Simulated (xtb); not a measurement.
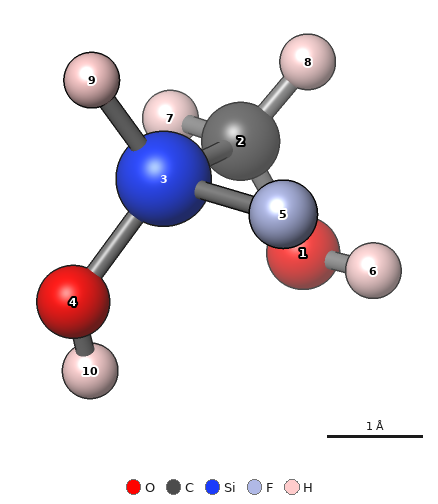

*The structure as given in the input (ball-and-stick view, seen at a tilt; atoms are numbered from 1 in the order of the input).*

# Geometry relaxation, with input and output: CH₅FO₂Si (part 1 of 3)

CH₅FO₂Si, SMILES OC[SiH](O)F, computed with GFN2-xTB (xtb 6.7.1).

The geometry comes from this level: GFN2-xTB.

Input (start.xyz):
```
10
CH5FO2Si
O     -1.13648    -0.96165    -0.86158
C     -0.34151    -0.95835     0.32598
Si     0.57487     0.71104     0.44067
O      1.40088     1.03431    -0.90158
F     -0.62608     1.79053     0.55300
H     -1.83490    -0.30769    -0.75344
H      0.34765    -1.79517     0.21239
H     -0.96639    -1.17415     1.19806
H      1.47115     0.92207     1.54939
H      1.11082     0.73906    -1.76290
```

Launch command:
```bash
xtb start.xyz --uhf 0 --opt vtight | tee out.txt
```

The program's output:
```
* xtb version 6.7.1
   ID    Z sym.   atoms
    1    8 O      1, 4
    2    6 C      2
    3   14 Si     3
    4    9 F      5
    5    1 H      6-10

           -------------------------------------------------
          |                Calculation Setup                |
           -------------------------------------------------

          program call               : xtb start.xyz --uhf 0 --opt vtight
          coordinate file            : start.xyz
          omp threads                :                     1

           -------------------------------------------------
          |                 G F N 2 - x T B                 |
           -------------------------------------------------

      * Hamiltonian:
        H0-scaling (s, p, d)           1.850000    2.230000    2.230000
        zeta-weighting                 0.500000
      * Dispersion:
        s8                             2.700000
        a1                             0.520000
        a2                             5.000000
        s9                             5.000000
      * Repulsion:
        kExp                           1.500000    1.000000
        rExp                           1.000000
      * Coulomb:
        alpha                          2.000000
        third order                    shell-resolved
        anisotropic                    true
        a3                             3.000000
        a5                             4.000000
        cn-shift                       1.200000
        cn-exp                         4.000000
        max-rad                        5.000000

          ...................................................
          :                      SETUP                      :
          :.................................................:
          :  # basis functions                  31          :
          :  # atomic orbitals                  30          :
          :  # shells                           16          :
          :  # electrons                        32          :
          :  max. iterations                   250          :
          :  Hamiltonian                  GFN2-xTB          :
          :  restarted?                      false          :
          :  GBSA solvation                  false          :
          :  PC potential                    false          :
          :  electronic temp.          300.0000000     K    :
          :  accuracy                    1.0000000          :
          :  -> integral cutoff          0.2500000E+02      :
          :  -> integral neglect         0.1000000E-07      :
          :  -> SCF convergence          0.1000000E-05 Eh   :
          :  -> wf. convergence          0.1000000E-03 e    :
          :  Broyden damping             0.4000000          :
          :  net charge                          0          :
          :  unpaired electrons                  0          :
          ...................................................

 iter      E             dE          RMSdq      gap      omega  full diag
   1    -19.4478460 -0.194478E+02  0.625E+00    6.96       0.0  T
   2    -19.4956391 -0.477931E-01  0.319E+00    5.88       1.0  T
   3    -19.4958796 -0.240477E-03  0.162E+00    6.37       1.0  T
   4    -19.5011237 -0.524414E-02  0.618E-01    6.04       1.0  T
   5    -19.5006622  0.461503E-03  0.480E-01    6.23       1.0  T
   6    -19.5015140 -0.851758E-03  0.159E-01    6.14       1.0  T
   7    -19.5016020 -0.880671E-04  0.404E-02    6.10       1.0  T
   8    -19.5015988  0.322049E-05  0.264E-02    6.11       1.2  T
   9    -19.5016030 -0.415264E-05  0.336E-03    6.11       9.4  T
  10    -19.5016030  0.733295E-08  0.139E-03    6.11      22.7  T
  11    -19.5016030 -0.929815E-08  0.346E-04    6.11      91.5  T
  12    -19.5016030 -0.275875E-09  0.110E-04    6.11     286.8  T

   *** convergence criteria satisfied after 12 iterations ***

         #    Occupation            Energy/Eh            Energy/eV
      -------------------------------------------------------------
         1        2.0000           -0.8589076             -23.3721
       ...           ...                  ...                  ...
        10        2.0000           -0.5160232             -14.0417
        11        2.0000           -0.5095891             -13.8666
        12        2.0000           -0.4904432             -13.3456
        13        2.0000           -0.4854921             -13.2109
        14        2.0000           -0.4704357             -12.8012
        15        2.0000           -0.4481261             -12.1941
        16        2.0000           -0.3926682             -10.6850 (HOMO)
        17                         -0.1682434              -4.5781 (LUMO)
        18                         -0.1551861              -4.2228
        19                         -0.1127679              -3.0686
        20                          0.0046724               0.1271
        21                          0.0182742               0.4973
       ...                                ...                  ...
        30                          0.8996465              24.4806
      -------------------------------------------------------------
                  HL-Gap            0.2244248 Eh            6.1069 eV
             Fermi-level           -0.2804558 Eh           -7.6316 eV

 SCC (total)                   0 d,  0 h,  0 min,  0.022 sec
 SCC setup                      ...        0 min,  0.000 sec (  1.034%)
 Dispersion                     ...        0 min,  0.000 sec (  0.389%)
 classical contributions        ...        0 min,  0.000 sec (  0.155%)
 integral evaluation            ...        0 min,  0.003 sec ( 12.668%)
 iterations                     ...        0 min,  0.013 sec ( 61.508%)
 molecular gradient             ...        0 min,  0.005 sec ( 22.851%)
 printout                       ...        0 min,  0.000 sec (  1.247%)

         :::::::::::::::::::::::::::::::::::::::::::::::::::::
         ::                     SUMMARY                     ::
         :::::::::::::::::::::::::::::::::::::::::::::::::::::
         :: total energy             -19.380176995594 Eh    ::
         :: gradient norm              0.000227258031 Eh/a0 ::
         :: HOMO-LUMO gap              6.106909151778 eV    ::
         ::.................................................::
         :: SCC energy               -19.501598890352 Eh    ::
         :: -> isotropic ES            0.073224853780 Eh    ::
         :: -> anisotropic ES          0.000602402779 Eh    ::
         :: -> anisotropic XC         -0.001220814387 Eh    ::
         :: -> dispersion             -0.005024471315 Eh    ::
         :: repulsion energy           0.121421894758 Eh    ::
         :: add. restraining           0.000000000000 Eh    ::
         :: total charge              -0.000000000000 e     ::
         :::::::::::::::::::::::::::::::::::::::::::::::::::::

      -----------------------------------------------------------
     |                   =====================                   |
     |                        A N C O P T                        |
     |                   =====================                   |
     |               Approximate Normal Coordinate               |
     |                Rational Function Optimizer                |
      -----------------------------------------------------------
      -----------------------------------------------------------
     |                   =====================                   |
     |                        A N C O P T                        |
     |                   =====================                   |
     |               Approximate Normal Coordinate               |
     |                Rational Function Optimizer                |
      -----------------------------------------------------------

          ...................................................
          :                      SETUP                      :
          :.................................................:
          :   optimization level         verytight          :
          :   max. optcycles                   200          :
          :   ANC micro-cycles                  20          :
          :   degrees of freedom                24          :
          :.................................................:
          :   RF solver                   davidson          :
          :   write xtbopt.log                true          :
          :   linear?                        false          :
          :   energy convergence         0.1000000E-06 Eh   :
          :   grad. convergence          0.2000000E-03 Eh/α :
          :   maxmium RF displ.          1.0000000          :
          :   Hlow (freq-cutoff)         0.1000000E-01      :
          :   Hmax (freq-cutoff)         5.0000000          :
          :   S6 in model hess.         20.0000000          :
          ...................................................

generating ANC from exact Hessian ...
Using Lindh-Hessian (1995)
 Shifting diagonal of input Hessian by    4.7738302544880293E-003
 Lowest  eigenvalues of input Hessian
    0.000000    0.000000    0.000000    0.000000    0.000000    0.000000
    0.010000    0.013480    0.019319    0.029619    0.039345    0.047121
    0.052533    0.064958    0.080720    0.093359    0.115491    0.124754
 Highest eigenvalues
    1.056584    1.165059    1.210468    1.409454    1.548990    1.959630

........................................................................
.............................. CYCLE    1 ..............................
........................................................................

 iter      E             dE          RMSdq      gap      omega  full diag
   1    -19.5016030 -0.195016E+02  0.620E-05    6.11       0.0  T
   2    -19.5016030 -0.158522E-10  0.268E-05    6.11    1181.4  T
   3    -19.5016030 -0.479972E-11  0.141E-05    6.11    2248.2  T
     SCC iter.                  ...        0 min,  0.006 sec
     gradient                   ...        0 min,  0.005 sec
 * total energy  :   -19.3801770 Eh     change       -0.4718714E-10 Eh
   gradient norm :     0.0002276 Eh/α   predicted     0.0000000E+00 (-100.00%)
   displ. norm   :     0.0051997 α      lambda       -0.2604597E-06
   maximum displ.:     0.0045570 α      in ANC's #1, #3, #5, ...

........................................................................
.............................. CYCLE    2 ..............................
........................................................................

 iter      E             dE          RMSdq      gap      omega  full diag
   1    -19.5015905 -0.195016E+02  0.332E-03    6.11       0.0  T
   2    -19.5015905 -0.109097E-08  0.211E-03    6.11      15.0  T
   3    -19.5015905  0.491255E-09  0.447E-04    6.11      70.8  T
   4    -19.5015905 -0.956888E-09  0.245E-04    6.11     129.3  T
     SCC iter.                  ...        0 min,  0.004 sec
     gradient                   ...        0 min,  0.004 sec
 * total energy  :   -19.3801773 Eh     change       -0.3045519E-06 Eh
   gradient norm :     0.0001179 Eh/α   predicted    -0.1294753E-06 ( -57.49%)
   displ. norm   :     0.0080605 α      lambda       -0.2732509E-06
   maximum displ.:     0.0070017 α      in ANC's #1, #3, #7, ...

........................................................................
.............................. CYCLE    3 ..............................
........................................................................

 iter      E             dE          RMSdq      gap      omega  full diag
   1    -19.5015884 -0.195016E+02  0.512E-03    6.11       0.0  T
   2    -19.5015884 -0.218817E-08  0.320E-03    6.11       9.9  T
   3    -19.5015884  0.109623E-08  0.742E-04    6.11      42.6  T
   4    -19.5015884 -0.220003E-08  0.365E-04    6.11      86.7  T
     SCC iter.                  ...        0 min,  0.008 sec
     gradient                   ...        0 min,  0.005 sec
 * total energy  :   -19.3801776 Eh     change       -0.2790681E-06 Eh
   gradient norm :     0.0001140 Eh/α   predicted    -0.1360803E-06 ( -51.24%)
   displ. norm   :     0.0057779 α      lambda       -0.1108970E-06
   maximum displ.:     0.0052816 α      in ANC's #1, #7, #5, ...

........................................................................
.............................. CYCLE    4 ..............................
........................................................................

 iter      E             dE          RMSdq      gap      omega  full diag
   1    -19.5015938 -0.195016E+02  0.403E-03    6.11       0.0  T
   2    -19.5015938 -0.700528E-09  0.260E-03    6.11      12.1  T
   3    -19.5015938 -0.268628E-09  0.374E-04    6.11      84.5  T
   4    -19.5015938 -0.655369E-10  0.222E-04    6.11     142.5  T
     SCC iter.                  ...        0 min,  0.003 sec
     gradient                   ...        0 min,  0.004 sec
 * total energy  :   -19.3801777 Eh     change       -0.1297454E-06 Eh
   gradient norm :     0.0000884 Eh/α   predicted    -0.5673982E-07 ( -56.27%)
   displ. norm   :     0.0067231 α      lambda       -0.1134634E-06
   maximum displ.:     0.0060141 α      in ANC's #1, #8, #3, ...

........................................................................
.............................. CYCLE    5 ..............................
........................................................................

 iter      E             dE          RMSdq      gap      omega  full diag
   1    -19.5015946 -0.195016E+02  0.469E-03    6.11       0.0  T
   2    -19.5015946 -0.792827E-09  0.304E-03    6.11      10.4  T
   3    -19.5015946 -0.427562E-09  0.476E-04    6.11      66.4  T
   4    -19.5015946  0.168470E-09  0.250E-04    6.11     126.7  T
     SCC iter.                  ...        0 min,  0.003 sec
     gradient                   ...        0 min,  0.004 sec
 * total energy  :   -19.3801778 Eh     change       -0.1344197E-06 Eh
   gradient norm :     0.0000630 Eh/α   predicted    -0.5573376E-07 ( -58.54%)
   displ. norm   :     0.0117787 α      lambda       -0.1666656E-06
   maximum displ.:     0.0100249 α      in ANC's #1, #8, #3, ...

........................................................................
.............................. CYCLE    6 ..............................
........................................................................

 iter      E             dE          RMSdq      gap      omega  full diag
   1    -19.5015997 -0.195016E+02  0.848E-03    6.11       0.0  T
   2    -19.5015997 -0.257301E-08  0.546E-03    6.11       5.8  T
   3    -19.5015997 -0.178786E-08  0.983E-04    6.11      32.2  T
   4    -19.5015997 -0.220446E-10  0.205E-04    6.11     153.9  T
     SCC iter.                  ...        0 min,  0.003 sec
     gradient                   ...        0 min,  0.005 sec
 * total energy  :   -19.3801780 Eh     change       -0.1810946E-06 Eh
   gradient norm :     0.0000911 Eh/α   predicted    -0.8337112E-07 ( -53.96%)
   displ. norm   :     0.0123081 α      lambda       -0.1366220E-06
   maximum displ.:     0.0099396 α      in ANC's #1, #3, #8, ...

........................................................................
.............................. CYCLE    7 ..............................
........................................................................

 iter      E             dE          RMSdq      gap      omega  full diag
   1    -19.5016047 -0.195016E+02  0.882E-03    6.11       0.0  T
   2    -19.5016047 -0.362897E-08  0.560E-03    6.11       5.7  T
   3    -19.5016047 -0.199281E-08  0.116E-03    6.11      27.2  T
   4    -19.5016047 -0.184034E-09  0.816E-04    6.11      38.7  T
   5    -19.5016047 -0.256328E-10  0.110E-04    6.11     287.2  T
     SCC iter.                  ...        0 min,  0.003 sec
     gradient                   ...        0 min,  0.004 sec
 * total energy  :   -19.3801782 Eh     change       -0.1374406E-06 Eh
   gradient norm :     0.0001158 Eh/α   predicted    -0.6686056E-07 ( -51.35%)
   displ. norm   :     0.0081255 α      lambda       -0.8531283E-07
   maximum displ.:     0.0058347 α      in ANC's #1, #3, #8, ...

........................................................................
.............................. CYCLE    8 ..............................
........................................................................
```

Timing: the xtb run behind this (10 atoms in its input) took 0.27 s on one thread of Intel Xeon at 2.5 GHz (Skylake/Cascade Lake). The host was shared with other jobs.
